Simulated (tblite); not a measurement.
Run report: C3H11AsSSi2, frequency calculation

C3H11AsSSi2, computed with GFN2-xTB harmonic vibrations, gas phase (tblite 0.8.0).

It belongs to a series of runs on one base structure; here: H on Si replaced by vinyl.

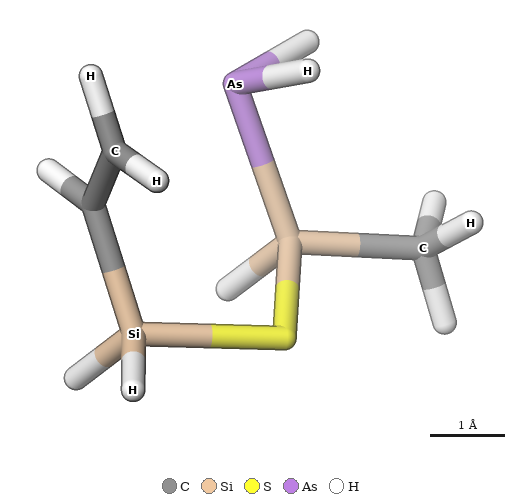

Figure 1. The input geometry (stick view, seen at a tilt). Bond lengths as drawn: As–H 1.50 Å, As–Si 2.34 Å, C–C 1.33 Å, C–H 1.08 to 1.09 Å, C–Si 1.88 to 1.90 Å, H–Si 1.45 to 1.48 Å and S–Si 2.14 to 2.18 Å.

Input file:
```
{"job": {"kind": "ir", "xc": "GFN2-xTB", "basis": "xTB"}, "charge": 0, "multiplicity": 1}
C      2.859227    -0.937030     0.466027
C      2.266514    -0.389769    -0.585524
Si     1.751107     1.419858    -0.682263
S     -0.030820     1.751488     0.456020
Si    -1.429078     0.286085    -0.348102
C     -3.037137     0.610708     0.613391
As    -0.646449    -1.912529    -0.193099
H      3.134480    -1.981177     0.499560
H      3.107893    -0.354674     1.339346
H      2.059789    -1.019156    -1.447072
H      2.713505     2.301728    -0.040219
H      1.475984     1.768232    -2.075588
H     -1.620036     0.671556    -1.759965
H     -3.394256     1.626534     0.475154
H     -3.816339    -0.072330     0.285529
H     -2.883869     0.458164     1.678910
H     -2.047106    -2.416383     0.016410
H     -0.472167    -1.804987     1.289829
```

The first line tells a small driver script what to run in tblite; the rest is the geometry in Å.

Machine: 1 CPU thread, shared host.

Command:
```bash
OMP_NUM_THREADS=1 python <driver script> task.json out
```

The program's output:
```
mode    cm-1     km/mol
  1     -11.1      0.55
  2      35.6      0.17
  3      59.0      3.28
  4      78.8      0.36
  5      98.9      0.08
  6     112.4      0.99
  7     130.2      1.14
  8     137.2      5.76
  9     166.4      7.83
 10     188.2      4.78
 11     279.1      1.18
 12     326.0     11.74
 13     459.6     34.07
 14     462.7      9.21
 15     492.2     82.45
 16     518.3    157.27
 17     572.9    104.90
 18     585.5     43.56
 19     615.3     97.39
 20     663.3      1.69
 21     680.0     85.74
 22     689.3     60.59
 23     732.1    278.47
 24     748.6    212.79
 25     750.1     84.98
 26     817.8    185.89
 27     823.0     84.92
 28     916.8     15.07
 29    1002.0    144.94
 30    1004.1      4.14
 31    1022.0     19.43
 32    1264.9      0.78
 33    1358.3     15.47
 34    1410.8      5.21
 35    1468.4      0.65
 36    1470.3      1.89
 37    1658.6     11.90
 38    1906.1    698.12
 39    1945.9    473.96
 40    2126.9    293.73
 41    2259.4    283.45
 42    2332.8    214.60
 43    2984.0     38.69
 44    3025.3     24.75
 45    3026.7     18.59
 46    3042.8     14.38
 47    3064.4     23.58
 48    3097.3     25.74
```

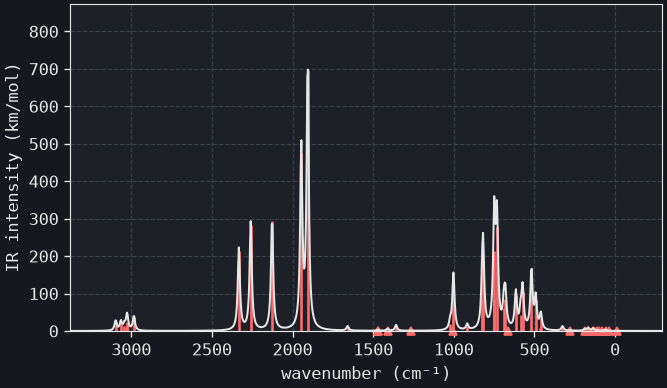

Figure 2. Harmonic infrared spectrum, unscaled: sticks (degenerate modes added up, dark ones marked on the axis) with a Lorentzian envelope of 16 cm⁻¹ full width, scaled to the tallest stick; imaginary modes are drawn at negative wavenumbers. 48 modes from 11i to 3097 cm⁻¹, 1 imaginary beyond 8i (11i cm⁻¹): not a clean minimum; so soft a mode can be a shallow saddle, an incomplete relaxation or noise of the force constants. The strongest line is at 1906 cm⁻¹ (698 km/mol).

Key numbers:

| quantity | value |
| --- | --- |
| outcome | converged |
| total energy | −574.4434 eV |
| zero-point energy | 75.2100 kcal/mol |
| wall time | 1 s |
| peak memory | 0.18 GiB |

Hardware: one thread of Arm Neoverse V1. The machine was shared with other jobs.
